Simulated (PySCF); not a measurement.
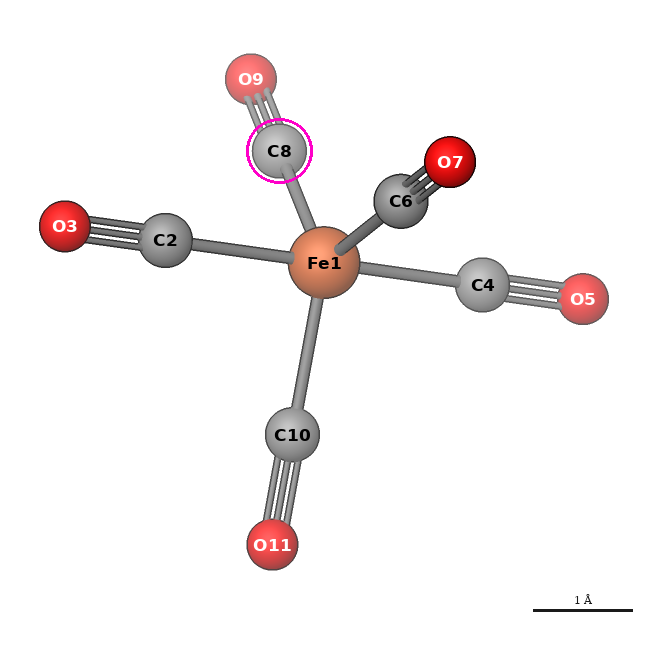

Orthographic view. Distant atoms are faded towards the background colour. The species is neutral and a spin singlet. The geometry was computed by an optimisation with PBE0-D3(BJ)/def2-SVP. No frequency run is at hand to confirm it as a minimum.

Name the neighbours of the circled atom.

Answer. The circled atom is C8; it is bonded to Fe1, O9.

Which atom is nearest the viewer?

Answer. O7, 2.4 Å in front of the mean position.

Of Fe1 and C8, which is nearer the viewer?

Answer. Fe1; the bond to C8 points away from the viewer, so it looks shorter than its 1.79 Å.

Which atom is farthest from the viewer?

Answer. O9, 2.1 Å behind the mean position.

Time and hardware: the PBE0-D3(BJ)/def2-SVP geometry optimisation behind this (11 atoms in its input) needed 94 s on one thread (processor not recorded).
